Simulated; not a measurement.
System: InAs (honeycomb monolayer).

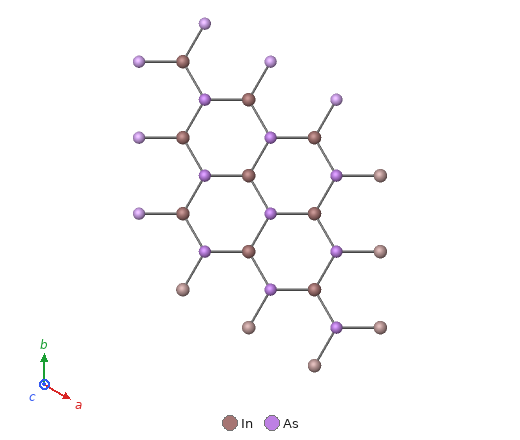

The structure (indium brown, arsenic purple). 3×3×1 cells are drawn. Some periodic images of atoms are drawn too.

The cell holds 2 atoms: 1 In and 1 As. Its edges and angles: a = 4.359 Å, b = 4.359 Å, c = 24.500 Å, α = 90.0°, β = 90.0°, γ = 120.0°. Vacuum lies along c.

```xyz
2
Lattice="4.3594 0.0000 0.0000 -2.1797 3.7754 0.0000 0.0000 0.0000 24.5000" Properties=species:S:1:pos:R:3
In    0.0000    2.5169   11.9191
As    2.1797    1.2585   12.5809
```

The structure was relaxed with PBE. The runs that relaxed it are not among those shown.

Gaps computed with an electronic-structure code without a self-energy: PBE 0.80 eV and r2SCAN 1.17 eV.

Estimate the G0W0@PBE gap with 6×6×1 mesh, 781 empty bands, screening to 90 eV, PAW set soft_1 files.

About 1.43 eV: on its mesh the run moves the gap from 0.80 eV by +0.63 eV. Among the scalar-relativistic levels given, r2SCAN is nearest (−0.26 eV). Bands and cutoff are finite, so the gap is not at the basis limit. The miss can reach some tenths of an eV and take either sign; the mesh is an error of its own. The mesh in the plane is coarse for a sheet; gap and any exciton binding can still move on denser ones. The many-body steps are scalar-relativistic: spin-orbit coupling is not in them.

Run times and hardware (InAs, 2 atoms, k-mesh 6×6×1), all on 4 threads of Arm Neoverse V1, shared host:

| run | level | cutoff | empty bands | screening cutoff | frequencies | wall time |
| --- | --- | --- | --- | --- | --- | --- |
| SCF and bands | PBE | 420 eV | – | – | – | 6.9 s |
| G0W0 | PBE | 420 eV | 781 | 90 eV | contour deformation | 19 min |
| SCF and bands | r2SCAN | 500 eV | – | – | – | 8.5 s |

[Paths, hosts, dates, memory and timing lines, banners, echoed tables and standing remarks are left out of the program output.]

[Logs are printed without paths, hosts, clocks, repeated set-up lines and the standing remarks that a program may print on its own settings, such as how far it seeks lower states.]

[Runs of the session that timed out or met a known fault of the program may be left out.]

[Cells called generated may have been cut or substituted from an entry of the Crystallography Open Database or the Materials Project.]

[Hosts, paths, dates, database ids (printed as entryN), source tags and the programs' standing remarks are cut or masked in the printed files.]
